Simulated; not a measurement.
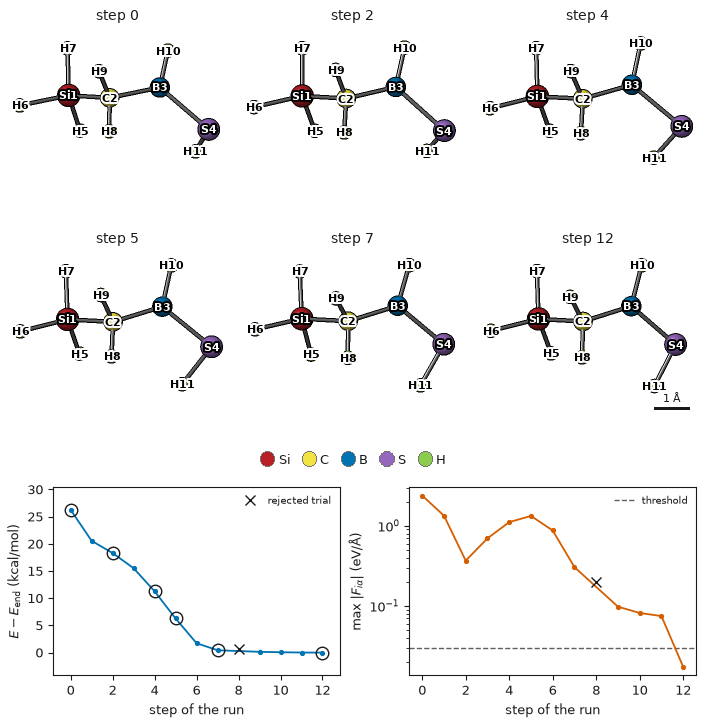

Frames of a relaxation of CH₇BSSi (coarse preliminary run), marked on the history of the run. The picture is a ball-and-stick view, seen from a free direction.

The start comes from a force field.

Method: RKS PBE-D4/def2-SVP. Set-up: force threshold 0.03 eV/Å; at most 200 steps.

Describe the path.

Answer. The energy falls by 26.3 kcal/mol in 11 accepted moves (12 points after the start). The largest force component goes from 2.4 to 0.017 eV/Å. The line search rejected the trial step at point 8 of the run, counted from 0. The largest move after the best rigid fit is that of H11, 0.87 Å. By element the largest moves are H 0.87 Å, S 0.82 Å, B 0.13 Å, C 0.10 Å, Si 0.07 Å. Some distances before and after: Si1–C2 1.801 → 1.907 Å, S4–H11 1.462 → 1.367 Å, B3–S4 1.862 → 1.792 Å, B3–H10 1.178 → 1.217 Å. Bond angles that change, for instance: B3–S4–H11 89.7° → 98.8°, S4–B3–H10 118.4° → 112.7°, B3–C2–H8 109.9° → 114.5°. Among other motions, groups turn about B3–S4 by about 90°, C2–B3 by about 25°. From step 0 to 2: H10 moves most (0.13 Å), energy −7.94 kcal/mol. From step 2 to 4: H11 moves most (0.38 Å), energy −7.04 kcal/mol. From step 4 to 5: H11 moves most (0.20 Å), energy −5.00 kcal/mol. From step 5 to 7: H11 moves most (0.34 Å), energy −5.84 kcal/mol. From step 7 to 12: S and H atoms move most (0.15 Å), energy −0.44 kcal/mol.

| step | E − E(0), kcal/mol | largest force component, eV/Å | note |
| --- | --- | --- | --- |
| 0 | 0.00 | 2.3803 |  |
| 1 | -5.70 | 1.3375 |  |
| 2 | -7.94 | 0.3675 |  |
| 3 | -10.73 | 0.6966 |  |
| 4 | -14.98 | 1.1104 |  |
| 5 | -19.97 | 1.3268 |  |
| 6 | -24.52 | 0.8738 |  |
| 7 | -25.81 | 0.3045 |  |
| 8 | -25.63 | 0.1994 | rejected |
| 9 | -26.10 | 0.0980 |  |
| 10 | -26.18 | 0.0817 |  |
| 11 | -26.23 | 0.0748 |  |
| 12 | -26.25 | 0.0174 |  |

The run behind this (11 atoms in its input) took 28 s of wall time on 2 threads of Arm Neoverse V1. The command was `dft run in.yaml --threads 2 --pin off --events-out ev --progress --plain --max-ram 4352MiB`. The host was shared with other jobs. The program was a development build.
